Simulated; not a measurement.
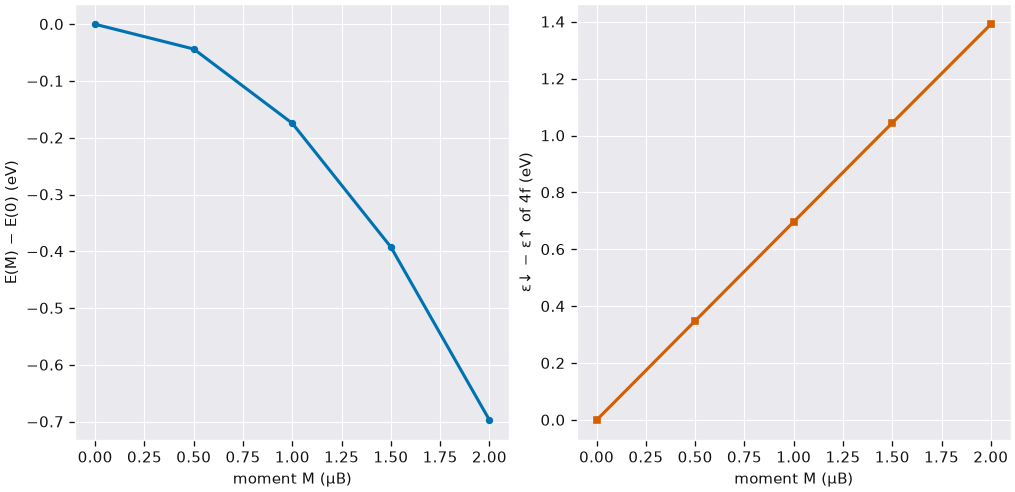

For Pr³⁺ in [Xe] 4f2, the spin moment of the 4f shell is fixed at a series of values. All numbers are computed, not measured: scalar-relativistic Kohn-Sham, BLYP, spin-polarised, spherical densities, point nucleus (the in-house radial solver). The plot shows the energy and the exchange splitting.

> Describe both curves.

The energy falls with the moment, to −0.697 eV at M = 2 μB, the largest moment run, in line with Hund's first rule (at fractional spins the functional's fractional-spin error adds to the fall). A fit E = −I M²/4 gives an exchange integral I of about 0.70 eV, and the exchange splitting grows nearly in proportion to M, to 1.39 eV (0.70 eV per μB).

Cost: 5 timed runs behind this needed 0.24 to 0.25 s of wall time each (median 0.24 s), on one thread (processor not recorded).
